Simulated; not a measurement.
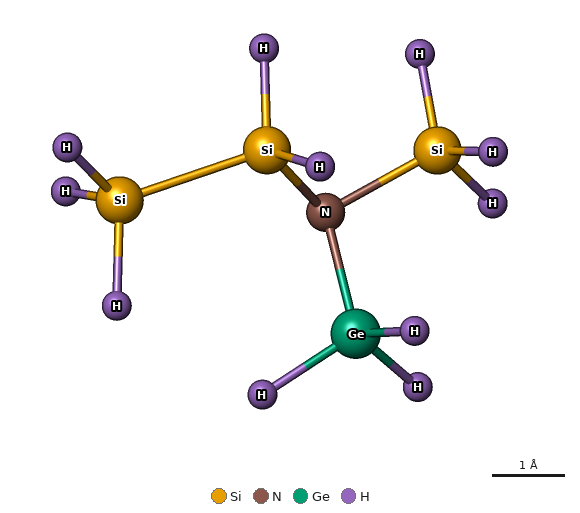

This is the input geometry for a relaxation of GeSi3NH11 (coarse preliminary run). Style: ball-and-stick. Shown at a tilt.

The start comes from a force field.

These are results of an electronic-structure code, RKS PBE-D4/def2-SVP, not measurements.

Input
```yaml
crystal:
  periodic: [false, false, false]
  atoms:
    - {symbol: Si, position_ang: [0.662500, 1.727500, -1.927500]}
    - {symbol: Si, position_ang: [0.777200, -0.162400, -0.828400]}
    - {symbol: N, position_ang: [-0.761000, -0.474800, 0.075400]}
    - {symbol: Si, position_ang: [-0.562300, -2.145100, 0.703000]}
    - {symbol: Ge, position_ang: [-0.733000, 0.643300, 1.561100]}
    - {symbol: H, position_ang: [0.477100, 2.897800, -0.986100]}
    - {symbol: H, position_ang: [1.850600, 1.975500, -2.746400]}
    - {symbol: H, position_ang: [-0.526800, 1.745700, -2.822600]}
    - {symbol: H, position_ang: [1.940200, -0.097500, 0.125000]}
    - {symbol: H, position_ang: [0.996000, -1.228900, -1.790400]}
    - {symbol: H, position_ang: [-1.839400, -2.446900, 1.536900]}
    - {symbol: H, position_ang: [-0.569000, -3.087700, -0.406900]}
    - {symbol: H, position_ang: [0.518000, -2.300100, 1.520800]}
    - {symbol: H, position_ang: [0.543500, 0.471500, 2.413200]}
    - {symbol: H, position_ang: [-1.955000, 0.299200, 2.479800]}
    - {symbol: H, position_ang: [-0.841500, 2.160200, 1.137400]}
basis:
  gaussian: {orbitals: def2-SVP}
hamiltonian: {xc: pbe, dispersion: d4}
relax: {f_tol: 0.03, max_steps: 200}
```

Run as
```bash
dft run in.yaml --threads 4 --pin off --events-out ev --progress --plain --max-ram 11315MiB
```

### Where does the relaxation end?

After 11 accepted moves (12 points after the start) the energy has fallen by 0.933 eV. The largest force component goes from 4.1 to 0.01 eV/Å. The line search rejected the trial step at point 4 of the run, counted from 0. The atom that moves furthest after the best rigid fit is H13 (0.75 Å). Largest moves by element: H 0.75 Å, N 0.70 Å, Si 0.31 Å, Ge 0.13 Å. Some distances before and after: Si1–Si2 2.189 → 2.363 Å, Si4–H13 1.364 → 1.510 Å, Si2–H10 1.453 → 1.508 Å, Si4–H11 1.555 → 1.505 Å. Among the angles between lasting bonds that change: Si2–N3–Si4 103.9° → 120.3°, Si4–N3–Ge5 106.2° → 119.9°, Si2–N3–Ge5 106.4° → 118.9°. The run took 35 s on 4 threads of Arm Neoverse V1, with other jobs on the host.

Final geometry:

```xyz
16

Si    0.5881    1.8297   -1.8837
Si    1.0715   -0.1775   -0.7350
N    -0.1764   -0.5861    0.4522
Si   -0.6317   -2.2706    0.7215
Ge   -0.7749    0.7446    1.6310
H     0.8709    3.0540   -1.0542
H     1.4563    1.8901   -3.1147
H    -0.8564    1.8579   -2.3092
H     2.4453   -0.0503   -0.1143
H     1.1371   -1.3064   -1.7320
H    -1.9834   -2.3018    1.3824
H    -0.6902   -2.9858   -0.6008
H     0.3342   -3.0181    1.6090
H     0.2883    1.0332    2.7279
H    -2.0890    0.2362    2.2721
H    -1.0126    2.0282    0.7921
```

The end point in the same view:

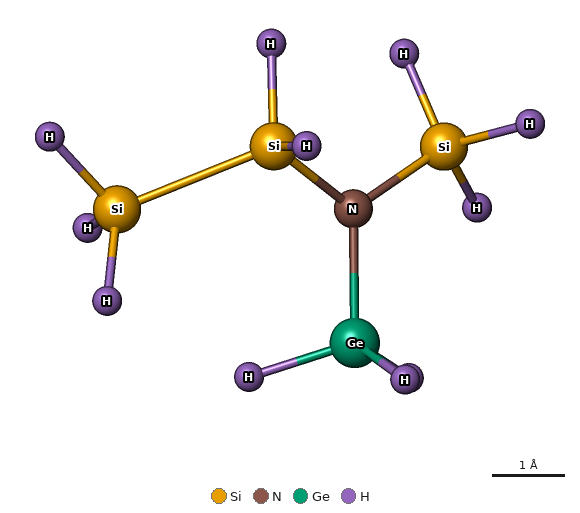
